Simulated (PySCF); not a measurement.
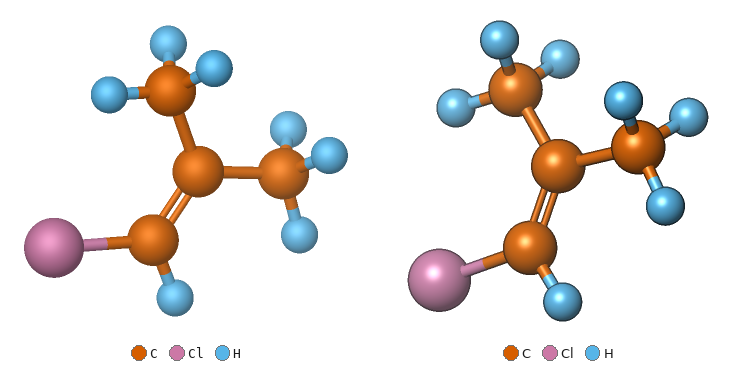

Both panels show the same species.

The computed structure is the end point of a PBE0-D3(BJ)/def2-TZVP optimisation. No frequency run is at hand to confirm it as a minimum.

Count the atoms of each element.

Answer. C4H7Cl, 12 atoms: 4 carbon, 7 hydrogen and 1 chlorine.

Name some functional groups or characteristic bonds that it holds.

Answer. Among them: alkene, C–Cl bond.

Describe its rings.

Answer. It has no ring.

Give a SMILES string for it.

Answer. CC(C)=CCl

The parts below concern this one geometry. Atoms keep their numbers from picture to picture.

**Shape**

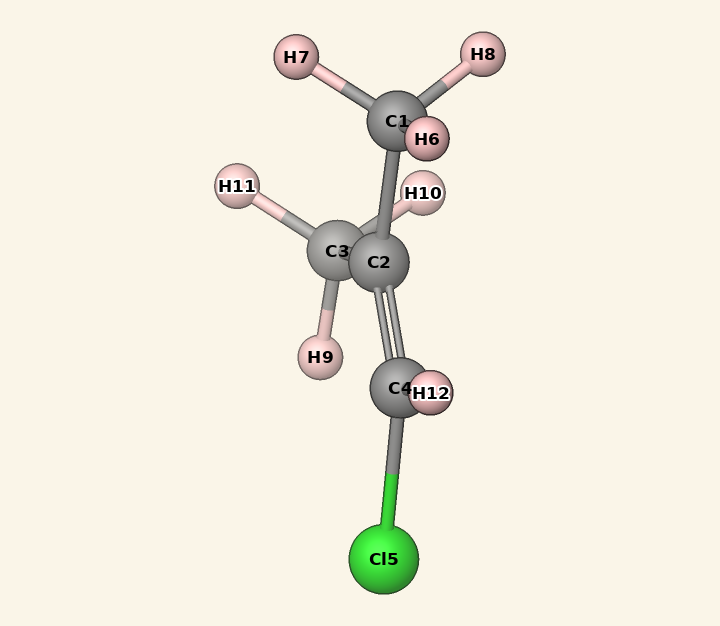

C3 lies behind C2. The molecule seen a little off the C2–C3 bond, C2 in front. Atoms fade into the background with distance from the viewer. No frequency run is at hand to confirm it as a minimum.

What is the torsion angle C1–C2–C3–H9? The sign is positive where the front bond must turn clockwise to cover the back bond.

Answer. −177°, antiperiplanar (anti).

**Dipole moment**

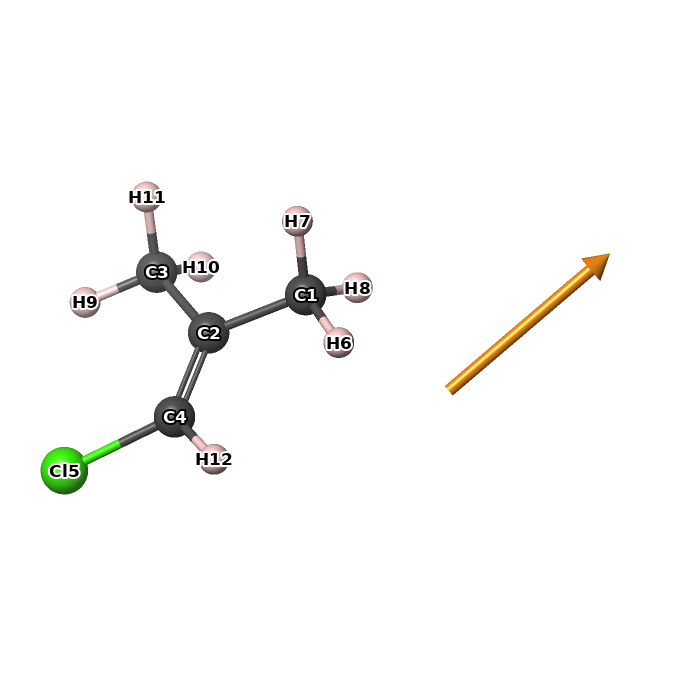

The arrow beside the molecule shows the direction of the dipole moment, from the negative to the positive end (its length means nothing). No frequency run is at hand to confirm it as a minimum. Properties computed with B97-2/pcSseg-2, gas phase (PySCF 2.14.0).

How large is the dipole moment?

Answer. 2.00 D; it points from the side of Cl5 to the side of H7, H8 (the outermost atoms at the two ends).

**NMR shielding**

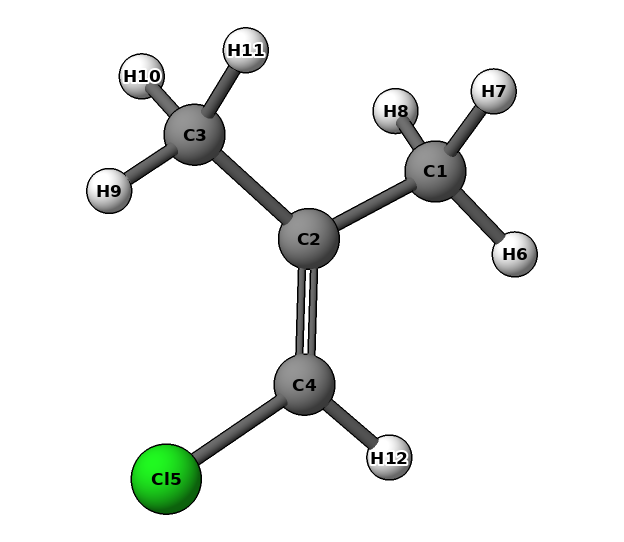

The questions are on isotropic NMR shieldings of the C atoms. No frequency run is at hand to confirm it as a minimum. Level of theory: GIAO KT3/pcSseg-2 NMR shielding, non-relativistic, gas phase (PySCF 2.14.0).

Which C atom is the most shielded (lowest chemical shift)?

Answer. C3 (163.7 ppm).

Which C atom is the least shielded (highest chemical shift)?

Answer. C2 (46.6 ppm).

How wide is the range of C shifts?

Answer. 117.1 ppm.

List the isotropic NMR shieldings of the C atoms.

```json
{"atom": "C1", "σ (ppm)": "157.3"}
{"atom": "C2", "σ (ppm)": "46.6"}
{"atom": "C3", "σ (ppm)": "163.7"}
{"atom": "C4", "σ (ppm)": "65.9"}
```

**Quadrupole coupling**

No frequency run is at hand to confirm it as a minimum. Electric field gradients from the ground-state density, PBE0/pcSseg-2 (PySCF 2.14.0), non-relativistic apart from any core potentials.

Give the largest field-gradient component, the quadrupole coupling constant and the asymmetry for 35Cl at Cl5 (Q = −81.7 mb), 2H at H6 (Q = 2.86 mb), 2H at H7 (Q = 2.86 mb), 2H at H8 (Q = 2.86 mb), 2H at H9 (Q = 2.86 mb).

```csv
atom,V_zz (a.u.),e²qQ/h (MHz),η
Cl5,3.632,−69.7,0.10
H6,0.286,0.192,0.04
H7,0.282,0.189,0.03
H8,0.281,0.189,0.03
H9,0.285,0.191,0.03
```

Wall-clock times with 12 atoms in the input: B97-2/pcSseg-2 NMR shielding, 54 s; PBE0/pcSseg-2 NMR shielding, 58 s; KT3/pcSseg-2 NMR shielding, 73 s; PBE0-D3(BJ)/def2-TZVP geometry optimisation, 4.4 min. They ran on one thread of Arm Neoverse N1. This isn't a like-for-like benchmark. The hosts were shared with other jobs.
